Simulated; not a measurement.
# ZnO4: what a guessed cell relaxes into, part 2 of 4

Aim: relax a trial structure of ZnO4 and see where it ends.

DFT PBE, scalar-relativistic, plane waves, PAW. The steps go on from the part before.

### 4 A loose first relaxation

Input file input.yaml:

```yaml
crystal:
  lattice:
    - [-2.30255589, 2.30255589, 2.30255589]
    - [2.30255589, -2.30255589, 2.30255589]
    - [2.30255589, 2.30255589, -2.30255589]
  atoms:
    - { symbol: Zn, position: [0.0, 0.0, 0.0] }
    - { symbol: O, position: [0.5, 0.5, 0.5], spin: 1.0 }
    - { symbol: O, position: [0.5, 0.0, 0.0], spin: 1.0 }
    - { symbol: O, position: [0.0, 0.0, 0.5], spin: 1.0 }
    - { symbol: O, position: [0.0, 0.5, 0.0], spin: 1.0 }
basis:
  ecutwfc: 420
kpoints:
  mp_grid: { grid: [6, 6, 6] }
hamiltonian:
  xc: pbe
scf:
  occupations: { method: gaussian, width: 0.1 }
  lower_state_search: "off"
output:
  forces: true
  stress: true
  eigenvalues: true
  populations: true
magnetization:
  spin_polarized: true
relax:
  adjacent_minimum: "off"
  f_tol: 0.04
  max_steps: 70
  cell: { stress_tol: 0.4 }
```

Launch:

```bash
$ dft run input.yaml --threads 1 --pin off --max-ram 2560MiB --backend cpu --events-out ev --progress --plain --runs-dir out
```

What it wrote:

```text
Warning: RAYON_NUM_THREADS=1 ignored (pool sized by the plan → 1); use --threads N
Engine: dft, x86_64-unknown-linux-gnu
Pseudopotentials: kind: paw
Pseudopotential: Zn, paw, valence charge 12, recommended cutoff 420 eV (normal), Zn.paw
Pseudopotential: O, paw, valence charge 6, recommended cutoff 420 eV (normal), O.paw
Functional definition: PBE
  parameter kappa = 0.804
  parameter beta = 0.06672455060314922
  exchange = pbe_x(kappa = kappa, mu = beta*pi^2/3)
  correlation = pbe_c(beta = beta)
Crystal: 5 atoms, lattice volume = 48.830 Å³
Basis set: ecut = 420 eV, 959 PW (Γ), exchange–correlation on 54×54×54 points (8 copies of the dense FFT grid, shifted against one another)
Bands: 25, of which v1, the nominal top of the filled ones, is band 18 counted from 1 (17 counted from 0)
Symmetry: 48 space group operations
Space group: Im-3m (ITA 229), of the structure as read, at distance tolerance 3.7e-5 Å
Magnetic group: BNS 229.140 (UNI 1642), of the structure as read, at distance tolerance 3.7e-5 Å
k-points: 16 of 216
Non-local potential: Zn, projectors of the file, l = 0: 2, l = 1: 2, l = 2: 3, l = 3: 1
Non-local potential: O, projectors of the file, l = 0: 2, l = 1: 2, l = 2: 1
PAW form: soft (Blöchl's): semilocal exchange-correlation on the pseudo side does not see the compensation charge
PAW one-centre angular grid: Zn, 590 points (default); XC on 64 Gauss nodes
PAW one-centre angular grid: O, 110 points (default); XC on 64 Gauss nodes
Initial density: superposition of atomic densities (chi_scale 0.1, normalization cell, long waves kept (reshape's long-wave potential 0.01 eV rms))
Starting moments: Σ|m| = 4 μB on 4 of 5 sites
Initial wavefunctions: pseudopotential atomic-orbital guess
Functional: x = pbe(κ = 0.804, μ = 0.2195149727645171), c = pbe(β = 0.06672455060314922)
iter 1 solved again at ethr=3.01e-3 eV; its pass at ethr=3.10e-3 eV (dr2=1.08e0 eV) is discarded
SCF iter   1: F=—  HF=-5574.201361 eV  |F-HF|=—  |Δ(HF+E_count)|=         —  Δρ=3.71e-2 (↑3.71e-2 ↓2.92e-2)  dr2=1.09e0  dr2_m=6.39e-2  M=3.610 μB ∫|m|=3.634 μB  β_m=0.30  ethr=3.01e-3  ⟨swp⟩=1.0  Hψ=4418  notcnv=0
preconditioner: auto → Kerker (q_TF=auto, 2.593 Å⁻¹)  [metal: Δε(μ)=0.012 eV  Ē_g=14.575 eV  σ=0.100 eV  W_gap=0.07  n_scr=12 (ndim 8)  ℏωp=31.9 eV  f_vac=0.012  D(μ)=6.62/eV (n_scr^D=86)]
spin=Collinear: Kerker preconditioning applied to the charge; magnetization (m = ρ↑ − ρ↓) channel mixes plain (no charge-response kernel on spin).
SCF iter   2: F=—  HF=-5574.023734 eV  |F-HF|=—  |Δ(HF+E_count)|=   1.78e-1  Δρ=1.96e-2 (↑1.96e-2 ↓1.52e-2)  dr2=1.74e-1  dr2_m=6.62e-2  M=3.703 μB ∫|m|=3.731 μB  β_m=1.00  ethr=3.01e-3  ⟨swp⟩=2.0  Hψ=1403  notcnv=0
SCF iter   3: F=—  HF=-5574.020850 eV  |F-HF|=—  |Δ(HF+E_count)|=   2.88e-3  Δρ=7.08e-3 (↑7.08e-3 ↓6.52e-3)  dr2=3.20e-2  dr2_m=5.54e-3  M=3.723 μB ∫|m|=3.769 μB  β_m=1.00  ethr=4.82e-4  ⟨swp⟩=1.8  Hψ=1177  notcnv=0  defer=54
SCF iter   4: F=—  HF=-5574.054944 eV  |F-HF|=—  |Δ(HF+E_count)|=   3.41e-2  Δρ=4.22e-3 (↑4.22e-3 ↓2.10e-3)  dr2=5.56e-3  dr2_m=2.03e-3  M=3.758 μB ∫|m|=3.808 μB  β_m=1.00  ethr=8.90e-5  ⟨swp⟩=2.0  Hψ=1421  notcnv=0  defer=54
SCF iter   5: F=—  HF=-5574.061551 eV  |F-HF|=—  |Δ(HF+E_count)|=   6.61e-3  Δρ=4.55e-3 (↑4.55e-3 ↓3.77e-3)  dr2=1.59e-2  dr2_m=1.52e-3  M=3.804 μB ∫|m|=3.856 μB  β_m=1.00  ethr=1.55e-5  ⟨swp⟩=2.0  Hψ=1313  notcnv=0  defer=54
SCF iter   6: F=—  HF=-5574.066430 eV  |F-HF|=—  |Δ(HF+E_count)|=   4.88e-3  Δρ=2.31e-3 (↑1.86e-3 ↓2.31e-3)  dr2=6.61e-4  dr2_m=1.63e-3  M=3.872 μB ∫|m|=3.924 μB  β_m=1.00  ethr=1.55e-5  ⟨swp⟩=2.1  Hψ=1243  notcnv=0  defer=55
SCF iter   7: F=—  HF=-5574.071818 eV  |F-HF|=—  |Δ(HF+E_count)|=   5.39e-3  Δρ=1.94e-3 (↑1.88e-3 ↓1.94e-3)  dr2=5.69e-4  dr2_m=1.42e-3  M=3.935 μB ∫|m|=3.987 μB  β_m=1.00  ethr=1.84e-6  ⟨swp⟩=2.1  Hψ=1329  notcnv=0  defer=55
SCF iter   8: F=—  HF=-5574.076102 eV  |F-HF|=—  |Δ(HF+E_count)|=   4.28e-3  Δρ=2.16e-3 (↑2.00e-3 ↓2.16e-3)  dr2=1.56e-3  dr2_m=1.31e-3  M=3.995 μB ∫|m|=4.048 μB  β_m=1.00  ethr=1.58e-6  ⟨swp⟩=2.0  Hψ=1238  notcnv=0  defer=55
SCF iter   9: F=—  HF=-5574.079116 eV  |F-HF|=—  |Δ(HF+E_count)|=   3.01e-3  Δρ=1.71e-3 (↑1.71e-3 ↓1.61e-3)  dr2=9.87e-4  dr2_m=8.35e-4  M=4.042 μB ∫|m|=4.096 μB  β_m=1.00  ethr=1.58e-6  ⟨swp⟩=2.4  Hψ=1240  notcnv=0  defer=55
SCF iter  10: F=—  HF=-5574.081502 eV  |F-HF|=—  |Δ(HF+E_count)|=   2.39e-3  Δρ=1.45e-3 (↑1.45e-3 ↓1.39e-3)  dr2=9.29e-4  dr2_m=5.41e-4  M=4.079 μB ∫|m|=4.134 μB  β_m=1.00  ethr=1.58e-6  ⟨swp⟩=1.8  Hψ=922  notcnv=0  defer=55
SCF iter  11: F=—  HF=-5574.083644 eV  |F-HF|=—  |Δ(HF+E_count)|=   2.14e-3  Δρ=1.83e-3 (↑1.83e-3 ↓1.52e-3)  dr2=2.02e-3  dr2_m=4.69e-4  M=4.113 μB ∫|m|=4.169 μB  β_m=1.00  ethr=1.58e-6  ⟨swp⟩=1.9  Hψ=1042  notcnv=0  defer=55
SCF iter  12: F=—  HF=-5574.084477 eV  |F-HF|=—  |Δ(HF+E_count)|=   8.33e-4  Δρ=9.86e-4 (↑9.86e-4 ↓8.34e-4)  dr2=3.84e-4  dr2_m=2.31e-4  M=4.136 μB ∫|m|=4.193 μB  β_m=1.00  ethr=1.58e-6  ⟨swp⟩=2.2  Hψ=1255  notcnv=0  defer=55
SCF iter  13: F=—  HF=-5574.085375 eV  |F-HF|=—  |Δ(HF+E_count)|=   8.98e-4  Δρ=7.30e-4 (↑7.30e-4 ↓6.66e-4)  dr2=1.40e-4  dr2_m=1.61e-4  M=4.156 μB ∫|m|=4.214 μB  β_m=0.30  ethr=1.07e-6  ⟨swp⟩=1.7  Hψ=933  notcnv=0  defer=54
Mixer restart at iter 13: flushing history
spin-set hold released at iteration 13 (site moments contracting): the magnetisation degrees of freedom join the quasi-Newton model from the next iteration; the mixer history was flushed
SCF iter  14: F=—  HF=-5574.086204 eV  |F-HF|=—  |Δ(HF+E_count)|=   8.30e-4  Δρ=8.28e-4 (↑8.28e-4 ↓7.35e-4)  dr2=6.90e-5  dr2_m=2.48e-4  M=4.167 μB ∫|m|=4.225 μB  β_m=0.50  ethr=3.90e-7  ⟨swp⟩=2.3  Hψ=1213  notcnv=0  defer=54
SCF iter  15: F=—  HF=-5574.087468 eV  |F-HF|=—  |Δ(HF+E_count)|=   1.26e-3  Δρ=9.59e-4 (↑9.15e-4 ↓9.59e-4)  dr2=2.17e-4  dr2_m=3.24e-4  M=4.210 μB ∫|m|=4.269 μB  β_m=0.71  ethr=1.92e-7  ⟨swp⟩=2.0  Hψ=1324  notcnv=0  defer=54
SCF iter  16: F=—  HF=-5574.087798 eV  |F-HF|=—  |Δ(HF+E_count)|=   3.30e-4  Δρ=8.60e-4 (↑8.60e-4 ↓8.27e-4)  dr2=2.72e-4  dr2_m=2.05e-4  M=4.250 μB ∫|m|=4.311 μB  β_m=0.78  ethr=1.92e-7  ⟨swp⟩=2.0  Hψ=1317  notcnv=0  defer=54
SCF iter  17: F=—  HF=-5574.087905 eV  |F-HF|=—  |Δ(HF+E_count)|=   1.07e-4  Δρ=2.93e-4 (↑2.75e-4 ↓2.93e-4)  dr2=4.27e-5  dr2_m=2.09e-5  M=4.286 μB ∫|m|=4.347 μB  β_m=0.85  ethr=1.92e-7  ⟨swp⟩=2.0  Hψ=1277  notcnv=0  defer=54
SCF iter  18: F=—  HF=-5574.087910 eV  |F-HF|=—  |Δ(HF+E_count)|=   5.06e-6  Δρ=4.38e-5 (↑4.38e-5 ↓3.55e-5)  dr2=1.32e-7  dr2_m=6.40e-7  M=4.301 μB ∫|m|=4.363 μB  β_m=0.92  ethr=1.19e-7  ⟨swp⟩=2.0  Hψ=1150  notcnv=0  defer=54
SCF iter  19: F=—  HF=-5574.087911 eV  |F-HF|=—  |Δ(HF+E_count)|=   7.78e-7  Δρ=2.00e-5 (↑2.00e-5 ↓8.32e-6)  dr2=1.46e-7  dr2_m=5.78e-8  M=4.303 μB ∫|m|=4.365 μB  β_m=0.88  ethr=2.78e-10  ⟨swp⟩=6.6  Hψ=3470  notcnv=0
iter 20 did not close the SCF: its close was put off until two iterations running show no level that it waits for move by more than its bar (scf_convergence_deferred on its scf_iter line)
SCF iter  20: F=-5574.087911 eV  HF=-5574.087911 eV  |F-HF|=4.02e-8  |Δ(HF+E_count)|=   1.99e-9  Δρ=1.28e-5 (↑3.63e-6 ↓1.28e-5)  dr2=6.11e-8  dr2_m=1.37e-8  M=4.303 μB ∫|m|=4.366 μB  β_m=0.94  ethr=2.78e-10  ⟨swp⟩=2.2  Hψ=2645  notcnv=0
SCF iter  21: F=-5574.087911 eV  HF=-5574.087911 eV  |F-HF|=1.08e-8  |Δ(HF+E_count)|=   8.20e-9  Δρ=4.29e-6 (↑3.06e-6 ↓4.29e-6)  dr2=1.23e-8  dr2_m=1.64e-9  M=4.303 μB ∫|m|=4.366 μB  ethr=1.70e-10  ⟨swp⟩=1.6  Hψ=2294  notcnv=0
SCF 1 converged in 21 iterations: F = -5574.087911 eV  dr2 = 1.23e-8
relax step   1: F+E_penalty+E_count = -5574.08791088 eV  Δ(F+E_penalty+E_count) = +0.000e0 eV  max|allowed force component| = 3.044e-30 eV/Å  Δτ_max = 0.0000 Å  P = +16.519 GPa  Ω = 48.830 Å³  (21 SCF iters, dr2 threshold 1.00e-7 eV, accepted)
[... from here on, the SCF cycles and remarks between the steps are left out ...]
relax step   2: F+E_penalty+E_count = -5574.27909990 eV  Δ(F+E_penalty+E_count) = -1.912e-1 eV  max|allowed force component| = 9.414e-30 eV/Å  Δτ_max = 0.0000 Å  P = +8.730 GPa  Ω = 51.501 Å³  energy of the carried Pulay correction = -1.873e-2 eV  (8 SCF iters, dr2 threshold 5.00e-7 eV, accepted)
relax step   3: F+E_penalty+E_count = -5574.41387983 eV  Δ(F+E_penalty+E_count) = -1.348e-1 eV  max|allowed force component| = 6.690e-29 eV/Å  Δτ_max = 0.0000 Å  P = +5.010 GPa  Ω = 54.863 Å³  energy of the carried Pulay correction = -4.093e-2 eV  (16 SCF iters, dr2 threshold 5.00e-7 eV, accepted)
relax step   4: F+E_penalty+E_count = -5574.34961435 eV  Δ(F+E_penalty+E_count) = +6.427e-2 eV  max|allowed force component| = 9.046e-30 eV/Å  Δτ_max = 0.0000 Å  P = -6.375 GPa  Ω = 60.143 Å³  energy of the carried Pulay correction = -7.306e-2 eV  (7 SCF iters, dr2 threshold 5.00e-7 eV, rejected (line search))
relax step   5: F+E_penalty+E_count = -5574.43266981 eV  Δ(F+E_penalty+E_count) = -1.879e-2 eV  max|allowed force component| = 7.737e-30 eV/Å  Δτ_max = 0.0000 Å  P = -0.180 GPa  Ω = 57.067 Å³  energy of the carried Pulay correction = -5.473e-2 eV  (9 SCF iters, accepted)
relax step   6: F+E_penalty+E_count = -5574.55534869 eV  Δ(F+E_penalty+E_count) = -1.227e-1 eV  max|allowed force component| = 2.945e-30 eV/Å  Δτ_max = 0.0000 Å  P = +2.767 GPa  Ω = 57.067 Å³  stress off target by 2.77e0 GPa  SCF on the basis re-selected at this cell (its energy is not comparable with the rows above)  (7 SCF iters)
relax step   7: F+E_penalty+E_count = -5574.56052703 eV  Δ(F+E_penalty+E_count) = -5.178e-3 eV  max|allowed force component| = 9.887e-30 eV/Å  Δτ_max = 0.0000 Å  P = +0.711 GPa  Ω = 58.297 Å³  energy of the carried Pulay correction = -8.018e-3 eV  (6 SCF iters, dr2 threshold 5.00e-7 eV, accepted)
relax step   8: F+E_penalty+E_count = -5574.55905207 eV  Δ(F+E_penalty+E_count) = +1.475e-3 eV  max|allowed force component| = 4.944e-30 eV/Å  Δτ_max = 0.0000 Å  P = +0.188 GPa  Ω = 58.635 Å³  energy of the carried Pulay correction = -1.044e-2 eV  (5 SCF iters, dr2 threshold 5.00e-7 eV, accepted)
relax step   9: F+E_penalty+E_count = -5574.57053995 eV  Δ(F+E_penalty+E_count) = -1.149e-2 eV  max|allowed force component| = 3.839e-30 eV/Å  Δτ_max = 0.0000 Å  P = +0.243 GPa  Ω = 58.635 Å³  stress off target by 2.43e-1 GPa  SCF on the basis re-selected at this cell (its energy is not comparable with the rows above)  (7 SCF iters)
basis re-selected at this cell: Δ(F+E_penalty+E_count) = -1.149e-2 eV, ΔP = +0.054 GPa vs the last step (what re-selecting the basis moved, of the pressure what is left beyond the Pulay correction that the steps carried, after the strain that the cell walked since its last selection, with what the two solves' SCF thresholds leave and, on support functions, any second-order correction that the steps lacked; it is no measure of the basis error at this ecutwfc). This SCF's stress stands 2.43e-1 GPa from its target on what of the cell is left free (relax.cell.stress_tol is 4.00e-1 GPa) and its largest allowed force component is 3.84e-30 eV/Å (relax.f_tol is 4.00e-2 eV/Å): within both
SCF converged after 7 iterations
Magnetization: 6.0000 μB (21.0000 up, 15.0000 down)
Absolute magnetization: 6.1282 μB (∫|ρ↑−ρ↓|, with the PAW one-centre terms)
Spin contamination: 0.0278 ħ² per cell (⟨S²⟩ above its minimum at these occupations)
Per-site moments (μB) at R_I (Å): [(0.13275325168227822, 0.8742857894419197), (1.379200563738732, 0.8742857894419197), (1.379200563738731, 0.8742857894419198), (1.379200563738732, 0.8742857894419197), (1.3792005637387317, 0.8742857894419197)]
Free energy (F): -5574.570540 eV
Harris-Foulkes:  -5574.570540 eV  (|F-HF|=1.14e-9)
Internal energy: -5574.559146 eV  (E = F + TS)
E sigma→0 (E₀):  -5574.564843 eV
Entropy (-TS):   -0.011394 eV (-2.279 meV/atom)
Fermi energy:    3.059361 eV
--- Per-component energies (eV) ---
  E_band       = -113.502798
  E_kinetic    = 803.495658
  E_local      = -3221.902376  (includes V_loc(G=0)·N_el)
  E_nonlocal   = 815.017659
  E_hartree    = 1222.031107
  E_xc         = -421.661782
  E_vxc        = -414.300962  (∫ρ·V_xc dr)
  E_paw        = -2459.021922  (= ΣΔE_a)
  E_vpaw       = -539.884204  (= ΣTr[D̂ρ^β])
  E_aug_tail   = 0.008572  (compensation charges beyond the density's cutoff)
  E_ewald      = -2312.526063
  E_smearing   = -0.011394  (= −TS)
  E_closure    = 0.000000  (closes the sum)
  Σ components = -5574.570540   (vs F -5574.570540, Δ=0.00e0)
--- Forces (eV/Å), atoms counted from 1 ---
  atom   1  Zn     0.00000000    -0.00000000    -0.00000000
  atom   2  O      0.00000000     0.00000000     0.00000000
  atom   3  O      0.00000000     0.00000000    -0.00000000
  atom   4  O      0.00000000    -0.00000000    -0.00000000
  atom   5  O      0.00000000    -0.00000000     0.00000000
  max |Σ_I F_I| component: 1.96e-29 eV/Å
--- Stress (GPa, compression-positive) ---
        0.242510       0.000000      -0.000000
        0.000000       0.242510       0.000000
       -0.000000      -0.000000       0.242510
  P = ⅓ Tr σ = 0.2425 GPa (2.425 kbar)
--- Band table (eV; the first three rows and the last of 32) ---
  k-point 0 ↑: bands = ["-16.2623", "-14.1088", "-14.1088", "-14.1088", "-1.9011", "-1.9011", "-1.9011", "-1.8175", "-1.8175", "-1.6065", "-1.6065", "-1.6065", "-0.8525", "-0.8525", "-0.8525", "1.8751", "1.8751", "1.8751", "2.3401", "2.7732", "2.7732", "7.6756", "13.6050", "15.0115", "15.0115"]
  k-point 1 ↑: bands = ["-16.1216", "-14.2501", "-14.1292", "-14.1174", "-2.5254", "-2.3739", "-1.9626", "-1.9295", "-1.7570", "-1.6202", "-1.0819", "-0.9978", "-0.7287", "-0.6825", "-0.5871", "1.4855", "1.6703", "1.9426", "2.3339", "2.5499", "2.6827", "8.3757", "14.0012", "15.2090", "15.2947"]
  k-point 2 ↑: bands = ["-15.7332", "-14.6423", "-14.1694", "-14.1346", "-3.1054", "-2.7628", "-2.0882", "-2.0149", "-1.7268", "-1.6375", "-0.6230", "-0.3777", "-0.3576", "-0.2573", "0.1096", "0.7101", "1.1589", "1.9218", "1.9241", "2.2869", "2.6119", "9.9443", "14.5466", "15.5778", "15.7116"]
  k-point 15 ↓: bands = ["-12.6301", "-12.6301", "-12.6301", "-10.4912", "-3.1360", "-2.5112", "-2.5112", "-2.5112", "-2.2132", "-2.2132", "0.7207", "0.7207", "2.8089", "2.8089", "2.8089", "5.0016", "5.0016", "5.0016", "5.3886", "5.3886", "5.3886", "14.5357", "14.7748", "14.7748", "14.7748"]
--- Relaxed structure (7 steps of the walk, 6 accepted, 2 SCFs on fresh bases) ---
  F+E_penalty+E_count = -5574.57053995 eV   max|allowed force component| = 3.839e-30 eV/Å   (the final SCF, on the basis selected at the relaxed cell)
  cell:  # Å, volume = 58.6349 Å³
    - [-2.447365507311306, 2.447365507311306, 2.447365507311306]
    - [2.447365507311306, -2.447365507311306, 2.447365507311306]
    - [2.447365507311306, 2.447365507311306, -2.447365507311306]
  atoms:
    - { symbol: Zn, position: [-3.485130648286009e-36, 2.369888840827803e-35, 1.2546470333791926e-35] }
    - { symbol: O, position: [0.5, 0.5, 0.5] }
    - { symbol: O, position: [0.5, 0.0, 0.0] }
    - { symbol: O, position: [0.0, 0.0, 0.5] }
    - { symbol: O, position: [0.0, 0.5, 0.0] }
--- Löwdin populations: 5 sites ---
  site symbol       q [e]    m [muB]
     0     Zn     10.3777     0.0717
     1      O      6.3739     1.4920
     2      O      6.3739     1.4920
     3      O      6.3739     1.4920
     4      O      6.3739     1.4920
  spilling = 0.003514 (of n_electrons = 36.000000)
```

It took 66 s on 1 thread of AMD EPYC (Zen 3), shared host; peak memory 0.36 GiB.

The steps of the relaxation:

```csv
step,E - E(step 1) (eV/cell),largest force component (eV/Å),pressure (GPa),volume (Å³)
1,0.0000,0.0000,16.52,48.83
2,-0.1912,0.0000,8.73,51.50
3,-0.3260,0.0000,5.01,54.86
4,-0.2617,0.0000,-6.37,60.14
5,-0.3448,0.0000,-0.18,57.07
6,-0.4674,0.0000,2.77,57.07
7,-0.4726,0.0000,0.71,58.30
8,-0.4711,0.0000,0.19,58.63
9,-0.4826,0.0000,0.24,58.63
```

Step 1 is the start. Steps 6, 9 each repeat the geometry before them on a plane-wave basis chosen anew, so the energy can jump there without any move. Step 4 was tried and not accepted. The walk judges its steps with a correction for the finite basis (Pulay term) that this column leaves out, so accepted steps can climb here and lower ones be refused.

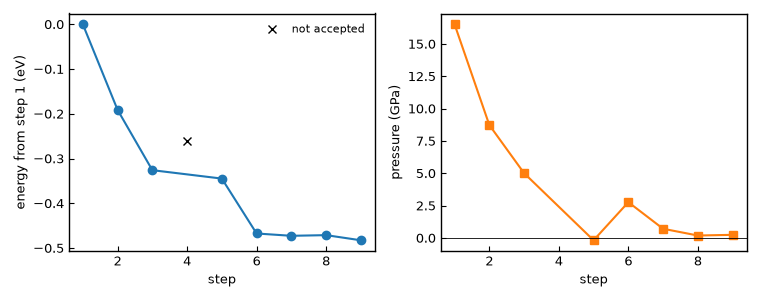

Energy and pressure along the relaxation.

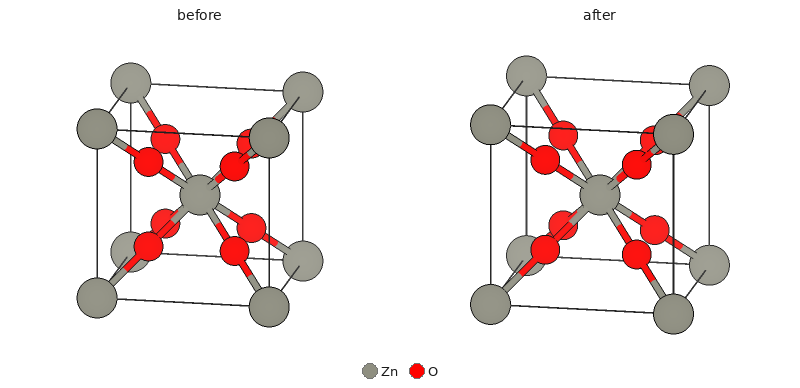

Before and after, at one scale.

Lengths and angles in the start's conventional setting:

|  | before | after | change |
| --- | --- | --- | --- |
| a (Å) | 4.605 | 4.895 | +6.3 % |
| b (Å) | 4.605 | 4.895 | +6.3 % |
| c (Å) | 4.605 | 4.895 | +6.3 % |
| volume (Å³/atom) | 9.77 | 11.73 | +20.1 % |
| shortest distance (Å) | 1.994 | 2.119 | +6.3 % |
| space group (0.01 Å) | Im-3m | Im-3m | same |

Forces and stress were held to the start's 48 operations: a distortion of lower symmetry was not tested.

Per atom:

```
atom  moment in the atom's sphere (μB)  Löwdin electrons
 Zn1                              0.13             10.38
  O2                              1.38              6.37
  O3                              1.38              6.37
  O4                              1.38              6.37
  O5                              1.38              6.37
```

[end of part 2 of 4]
